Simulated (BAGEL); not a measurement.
# One shape, several levels: CHFGaNO (SMILES O=C=[N][GaH][F])

We compute a comparison of 3 runs (HF/6-31G*, HF/def2-SVP, PBE0/def2-SVP) of CHFGaNO. 

Program for the calculation: BAGEL 1.2.2.

**1. The system as given**

The species is CHFGaNO (6 atoms), meant as a singlet with charge 0. As SMILES, `O=C=[N][GaH][F]`. The Ga4–F5 distance was set to 3.113 Å, away from the relaxed value. At this shape the atoms don't form one bonded unit as the SMILES string has it.

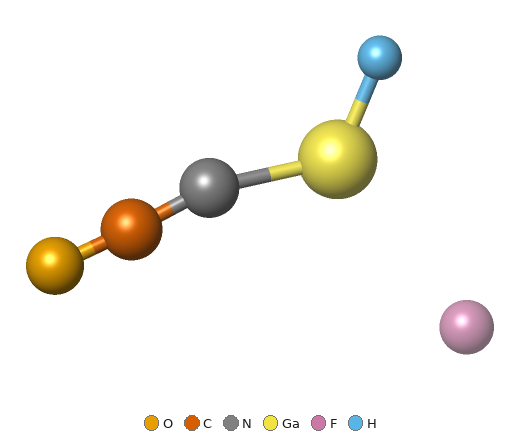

The structure, seen from a chosen angle (oxygen amber, carbon orange, nitrogen grey, gallium yellow, fluorine pink, hydrogen blue).

**2. The energy at HF/6-31G(d) (density fitting with qzvpp-jkfit, spherical functions) (run 1)**

Input file hf.json:

```json
{ "bagel" : [

{
  "title" : "molecule",
  "basis" : "6-31gs.json",
  "df_basis" : "qzvpp-jkfit",
  "angstrom" : "true",
  "geometry" : [
    { "atom" : "O", "xyz" : [       1.549241,      -3.257907,       0.006858 ] },
    { "atom" : "C", "xyz" : [       0.973691,      -2.389807,       0.500018 ] },
    { "atom" : "N", "xyz" : [       0.372911,      -1.521077,       1.064478 ] },
    { "atom" : "Ga", "xyz" : [      -0.500689,       0.025663,       1.448168 ] },
    { "atom" : "F", "xyz" : [      -0.751790,       2.151450,      -0.811810 ] },
    { "atom" : "H", "xyz" : [      -1.085359,       0.267683,       2.814478 ] }
  ]
},

{
  "title" : "hf"
},

{
  "title" : "print",
  "file" : "orbitals.molden",
  "orbitals" : "true"
}

]}
```

The basis set 6-31G* is read from a file made from the Basis Set Exchange's data (not shown).

Run with:

```sh
$ BAGEL_NUM_THREADS=1 BAGEL hf.json > hf.out
```

The log of the run:

```text
* using 1 threads per process

  ===============================================================
  ===============================================================

  *** Geometry ***

  { "atom" : "O", "xyz" : [      2.927641,     -6.156552,      0.012960 ] },
  { "atom" : "C", "xyz" : [      1.840009,     -4.516081,      0.944897 ] },
  { "atom" : "N", "xyz" : [      0.704700,     -2.874419,      2.011572 ] },
  { "atom" : "Ga", "xyz" : [     -0.946165,      0.048496,      2.736641 ] },
  { "atom" : "F", "xyz" : [     -1.420677,      4.065651,     -1.534099 ] },
  { "atom" : "H", "xyz" : [     -2.051031,      0.505848,      5.318593 ] },

  Number of auxiliary basis functions:      590

  Since a DF basis is specified, we compute 2- and 3-index integrals:
    o Being stored without compression. Storage requirement is 0.038 GB

  Number of basis functions:       90
  Number of electrons      :       62

    * METHOD: MOLECULE                             1.05

  *** RHF ***

  === Nuclear Repulsion ===
   263.4024050370

      * DIIS with orbital gradients will be used.

  === RHF iteration (6-31gs.json) ===
      0      -2189.63459269          0.02241390           0.28
      1      -2188.97281201          0.04026097           0.31
      2      -2190.00987815          0.00663571           0.23
      3      -2190.03591065          0.00205490           0.22
      4      -2190.03956173          0.00047881           0.23
      5      -2190.04009516          0.00020247           0.28
      6      -2190.04019267          0.00010249           0.26
      7      -2190.04021518          0.00005042           0.21
      8      -2190.04021774          0.00002523           0.25
      9      -2190.04021873          0.00000705           0.23
     10      -2190.04021878          0.00000332           0.27
     11      -2190.04021880          0.00000148           0.25
     12      -2190.04021880          0.00000089           0.22
     13      -2190.04021880          0.00000044           0.26
     14      -2190.04021880          0.00000026           0.25
     15      -2190.04021880          0.00000016           0.26
     16      -2190.04021880          0.00000007           0.22
     17      -2190.04021880          0.00000004           0.22
     18      -2190.04021880          0.00000003           0.20
     19      -2190.04021880          0.00000002           0.22
     20      -2190.04021880          0.00000001           0.29
    * SCF iteration converged.

    * Permanent dipole moment:
           (    0.095111,     1.674974,    -2.648771) a.u.

    * METHOD: HF                                   5.79

    * METHOD: PRINT                                0.02

  ===============================================================
```

Run time: 7.5 s. Hardware: 1 thread of Intel Xeon at 2.50GHz (Skylake/Cascade Lake), shared host.

**3. A single-point energy at HF/def2-SVP (density fitting with qzvpp-jkfit) (run 2)**

Input file job.json:

```json
{ "bagel" : [

{
  "title" : "molecule",
  "basis" : "svp",
  "df_basis" : "qzvpp-jkfit",
  "angstrom" : true,
  "geometry" : [
    { "atom" : "O", "xyz" : [       1.549241,      -3.257907,       0.006858 ] },
    { "atom" : "C", "xyz" : [       0.973691,      -2.389807,       0.500018 ] },
    { "atom" : "N", "xyz" : [       0.372911,      -1.521077,       1.064478 ] },
    { "atom" : "Ga", "xyz" : [      -0.500689,       0.025663,       1.448168 ] },
    { "atom" : "F", "xyz" : [      -0.751790,       2.151450,      -0.811810 ] },
    { "atom" : "H", "xyz" : [      -1.085359,       0.267683,       2.814478 ] }
  ]
},

{ "title" : "hf" },

{ "title" : "print", "file" : "orbitals.molden", "orbitals" : true }

]}
```

Run with:

```sh
$ BAGEL_NUM_THREADS=1 BAGEL job.json > job.out
```

The log of the run:

```text
* using 1 threads per process

  ===============================================================
  ===============================================================

  *** Geometry ***

  { "atom" : "O", "xyz" : [      2.927641,     -6.156552,      0.012960 ] },
  { "atom" : "C", "xyz" : [      1.840009,     -4.516081,      0.944897 ] },
  { "atom" : "N", "xyz" : [      0.704700,     -2.874419,      2.011572 ] },
  { "atom" : "Ga", "xyz" : [     -0.946165,      0.048496,      2.736641 ] },
  { "atom" : "F", "xyz" : [     -1.420677,      4.065651,     -1.534099 ] },
  { "atom" : "H", "xyz" : [     -2.051031,      0.505848,      5.318593 ] },

  Number of auxiliary basis functions:      590

  Since a DF basis is specified, we compute 2- and 3-index integrals:
    o Being stored without compression. Storage requirement is 0.041 GB

  Number of basis functions:       93
  Number of electrons      :       62

    * METHOD: MOLECULE                             1.00

  *** RHF ***

  === Nuclear Repulsion ===
   263.4024050370

      * DIIS with orbital gradients will be used.

  === RHF iteration (svp) ===
      0      -2189.51282108          0.01974294           0.26
      1      -2189.16047605          0.03076175           0.33
      2      -2189.85981961          0.00506713           0.32
      3      -2189.87679160          0.00162077           0.27
      4      -2189.87923399          0.00034932           0.30
      5      -2189.87949247          0.00013632           0.37
      6      -2189.87953486          0.00006996           0.36
      7      -2189.87954677          0.00003321           0.29
      8      -2189.87954869          0.00001638           0.49
      9      -2189.87954934          0.00000587           0.32
     10      -2189.87954942          0.00000338           0.38
     11      -2189.87954944          0.00000189           0.35
     12      -2189.87954946          0.00000118           0.31
     13      -2189.87954947          0.00000066           0.33
     14      -2189.87954947          0.00000034           0.30
     15      -2189.87954947          0.00000018           0.24
     16      -2189.87954947          0.00000006           0.26
     17      -2189.87954947          0.00000003           0.29
     18      -2189.87954947          0.00000002           0.30
     19      -2189.87954947          0.00000001           0.34
     20      -2189.87954947          0.00000001           0.27
    * SCF iteration converged.

    * Permanent dipole moment:
           (    0.078477,     1.763690,    -2.725606) a.u.

    * METHOD: HF                                   7.71

    * METHOD: PRINT                                0.02

  ===============================================================
```

Run time: 9.3 s. Hardware: 1 thread of Intel Xeon at 2.50GHz (Skylake/Cascade Lake), shared host.

**4. A single-point energy at PBE0/def2-SVP (density fitting with qzvpp-jkfit) (run 3)**

Input file calc.json:

```json
{ "bagel" : [

{
  "title" : "molecule",
  "basis" : "svp",
  "df_basis" : "qzvpp-jkfit",
  "angstrom" : "true",
  "geometry" : [
    { "atom" : "O", "xyz" : [    1.549241,   -3.257907,    0.006858 ] },
    { "atom" : "C", "xyz" : [    0.973691,   -2.389807,    0.500018 ] },
    { "atom" : "N", "xyz" : [    0.372911,   -1.521077,    1.064478 ] },
    { "atom" : "Ga", "xyz" : [   -0.500689,    0.025663,    1.448168 ] },
    { "atom" : "F", "xyz" : [   -0.751790,    2.151450,   -0.811810 ] },
    { "atom" : "H", "xyz" : [   -1.085359,    0.267683,    2.814478 ] }
  ]
},
{
  "title" : "ks",
  "xc_func" : "pbe0"
},
{
  "title" : "print",
  "file" : "orbitals.molden",
  "orbitals" : "true"
}

]}
```

Run with:

```sh
$ BAGEL_NUM_THREADS=1 BAGEL calc.json > calc.out
```

The log of the run:

```text
* using 1 threads per process

  ===============================================================
  ===============================================================

  *** Geometry ***

  { "atom" : "O", "xyz" : [      2.927641,     -6.156552,      0.012960 ] },
  { "atom" : "C", "xyz" : [      1.840009,     -4.516081,      0.944897 ] },
  { "atom" : "N", "xyz" : [      0.704700,     -2.874419,      2.011572 ] },
  { "atom" : "Ga", "xyz" : [     -0.946165,      0.048496,      2.736641 ] },
  { "atom" : "F", "xyz" : [     -1.420677,      4.065651,     -1.534099 ] },
  { "atom" : "H", "xyz" : [     -2.051031,      0.505848,      5.318593 ] },

  Number of auxiliary basis functions:      590

  Since a DF basis is specified, we compute 2- and 3-index integrals:
    o Being stored without compression. Storage requirement is 0.041 GB

  Number of basis functions:       93
  Number of electrons      :       62

    * METHOD: MOLECULE                             0.93

  *** Kohn-Sham DFT ***

    * Removing 8438 points whose weight is below 1.00e-10
    * Grid points: 80998

  === Nuclear Repulsion ===
   263.4024050370

       - DIIS with orbital gradients will be used.

  === KS iteration (pbe0 / svp) ===
      0      -2073.24041666          0.10806736           0.99
      1      -1797.08271073          0.21110926           0.97
      2      -1949.20135911          0.13237998           0.93
      3      -2075.73044998          0.18398030           1.04
      4      -2174.23209817          0.12549849           0.94
      5      -2167.48579787          0.13193776           0.94
      6      -2178.32923095          0.13645863           0.87
      7      -2096.04797141          0.17468200           0.88
      8      -2102.63863780          0.15563577           0.92
      9      -2190.61015606          0.04783290           0.86
[... 18 lines of this table left out ...]
     28      -2192.29627370          0.00000006           0.80
     29      -2192.29627370          0.00000008           0.93
     30      -2192.29627370          0.00000005           0.93
     31      -2192.29627370          0.00000001           0.96
    * SCF iteration converged.

    * Permanent dipole moment:
           (    0.084811,     1.264949,    -2.037577) a.u.

    * METHOD: KS                                  31.51

    * METHOD: PRINT                                0.02

  ===============================================================
```

Wall time 33 s (1 thread of Intel Xeon at 2.50GHz (Skylake/Cascade Lake), shared host); peak memory 0.41 GiB.

**5. Overview of the runs**

| run | level | energy (Eh) | dipole moment (D) | HOMO energy (eV) | LUMO energy (eV) | wall time |
| --- | --- | --- | --- | --- | --- | --- |
| 1 | HF/6-31G* (density fitting with qzvpp-jkfit, spherical functions) | -2190.040219 | 7.97 | -9.99 | -1.22 | 7.5 s |
| 2 | HF/def2-SVP (density fitting with qzvpp-jkfit) | -2189.879549 | 8.25 | -10.16 | -1.25 | 9.3 s |
| 3 | PBE0/def2-SVP (density fitting with qzvpp-jkfit) | -2192.296274 | 6.10 | -7.21 | -4.20 | 33 s |

**6. Summary of results**

```
            quantity           value
 run 3: total energy  -2192.29627 Eh
run 3: dipole moment          6.10 D
  run 3: HOMO energy        -7.21 eV
  run 3: LUMO energy        -4.20 eV
run 3: HOMO–LUMO gap         3.01 eV
```

The dipole moment runs from 6.10 D (PBE0/def2-SVP) to 8.25 D (HF/def2-SVP). The HOMO–LUMO gap runs from 3.01 eV (PBE0/def2-SVP) to 8.90 eV (HF/def2-SVP). Exact exchange widens orbital gaps. All runs together took 50 s, the longest 33 s.
